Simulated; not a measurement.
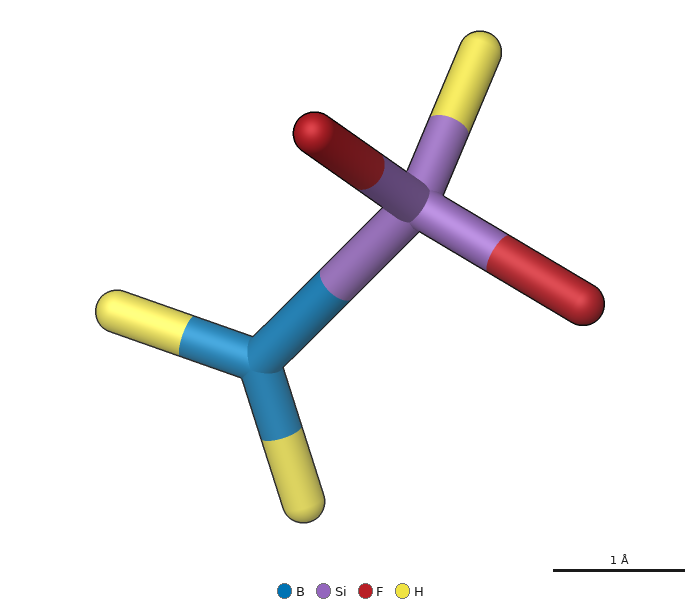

Stick drawing of a structure. Every bond is drawn as one stick, whatever its order.

The geometry was computed by an optimisation with PBE0-D4/def2-TZVP. No frequency run is at hand to confirm it as a minimum.

Question: Count the atoms of each element.

Answer: BF₂H₃Si, 7 atoms: 1 boron, 2 fluorine, 3 hydrogen and 1 silicon.

Question: How many bonds of each kind are drawn?

Answer: 2 F–Si, 2 B–H, 1 B–Si, 1 Si–H. Sticks follow a distance rule.

More results for the same structure follow; atom numbers are the same in all pictures, views and colours differ.

Electronic properties

No frequency run is at hand to confirm it as a minimum. Properties computed with RKS PBE-D4/def2-TZVPP.

Question: Give the dispersion correction at this level.

Answer: −10.4 kJ/mol.

Dipole moment

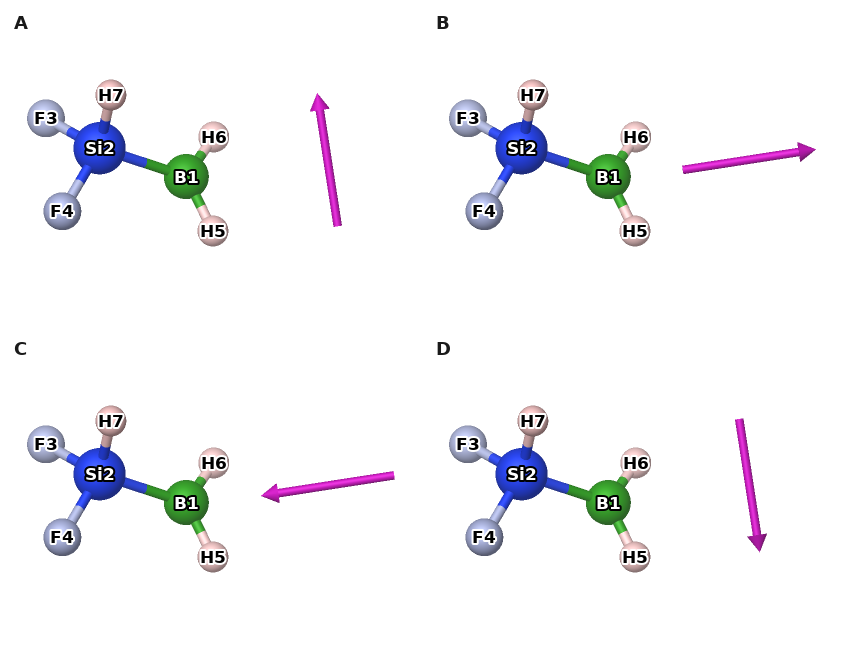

The same molecule four times, each with an arrow. No frequency run is at hand to confirm it as a minimum. Method: RKS PBE0-D4/def2-TZVP.

Question: Which arrow points along the dipole moment, from the negative to the positive end?

Answer: B. The dipole moment is 1.86 D; it points from the side of F3, F4 to the side of H6 (the outermost atoms at the two ends).

Charges

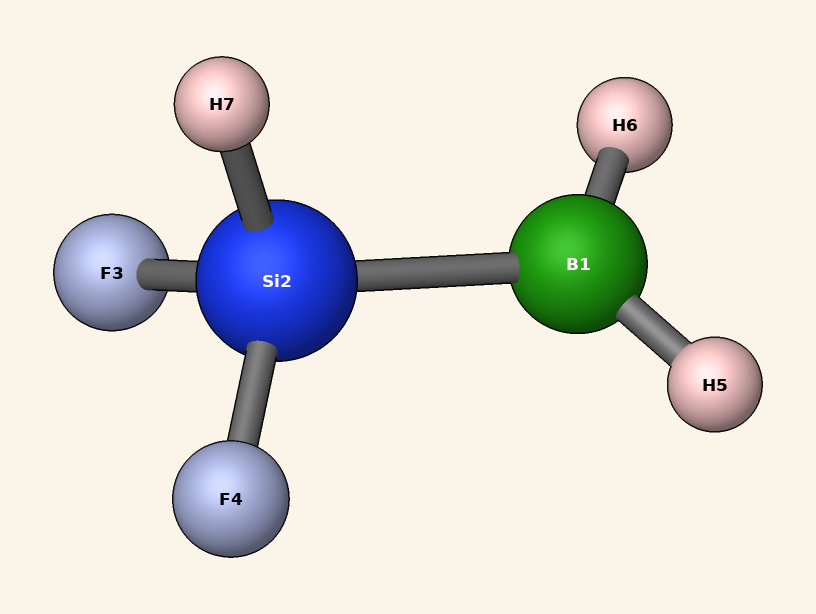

The questions are on Mulliken charges. No frequency run is at hand to confirm it as a minimum. Properties computed with RKS PBE0-D4/def2-TZVP.

Question: Which atom carries the highest charge (most positive or least negative)?

Answer: Si2 (0.67 e).

Question: And the lowest?

Answer: F3, F4 (−0.30 e).

List the Mulliken charges.

```csv
atom,value (e)
B1,−0.11
Si2,0.67
F3,−0.30
F4,−0.30
H5,0.05
H6,0.05
H7,−0.05
```

Mulliken values depend strongly on the basis set and can even reverse the polarity of a bond.

Wall-clock times with 7 atoms in the input: PBE-D4/def2-TZVPP, 0.65 s; PBE0-D4/def2-TZVP, 31 s. They ran on 2 threads of AMD EPYC 9R45. Launch command: `dft run in.yaml --threads 2 --pin off --events-out ev --progress --plain --max-ram 4352MiB`. The times give a sense of scale, and aren't a controlled comparison. The hosts were shared with other jobs. The program was a development build.
